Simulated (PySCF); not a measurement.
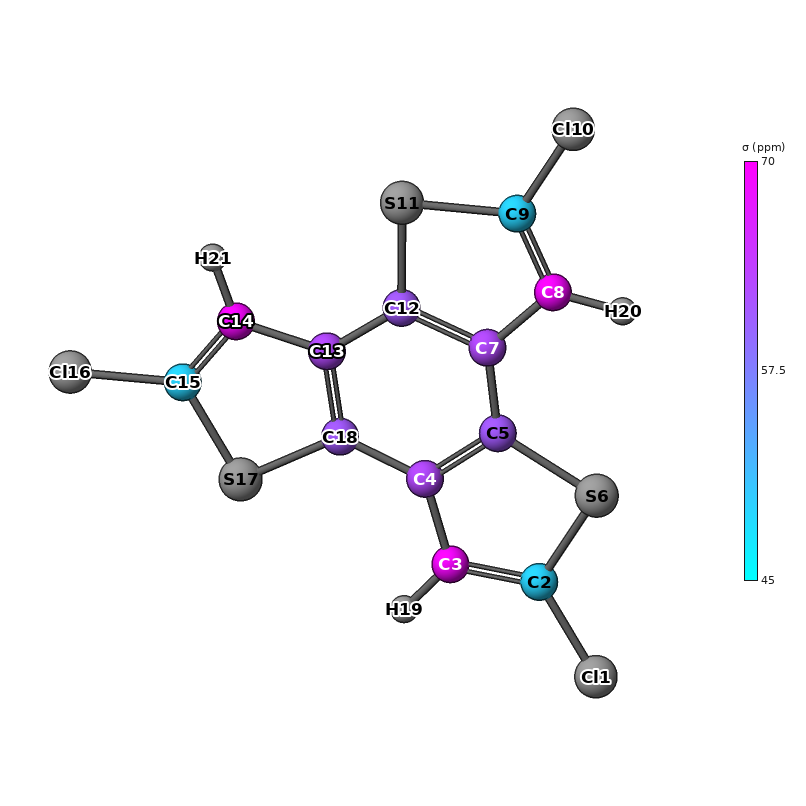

Atoms are coloured by their isotropic NMR shieldings (C only, the others grey). The geometry was computed by an optimisation with GFN2-xTB. No frequency run is at hand to confirm it as a minimum. Properties computed with GIAO KT3/pcSseg-1 NMR shielding, non-relativistic, gas phase (PySCF 2.14.0).

List the isotropic NMR shieldings of the C atoms.

```csv
atom,σ (ppm)
C2,49.2
C3,69.2
C4,62.7
C5,61.0
C7,62.7
C8,69.2
C9,49.2
C12,61.0
C13,62.7
C14,69.2
C15,49.2
C18,61.0
```

Run time: the KT3/pcSseg-1 NMR shielding run behind this (21 atoms in its input) took 49 s (wall time) on one thread of Arm Neoverse N1, with a peak memory of 0.6 GiB. The host was shared, so the time is rough.
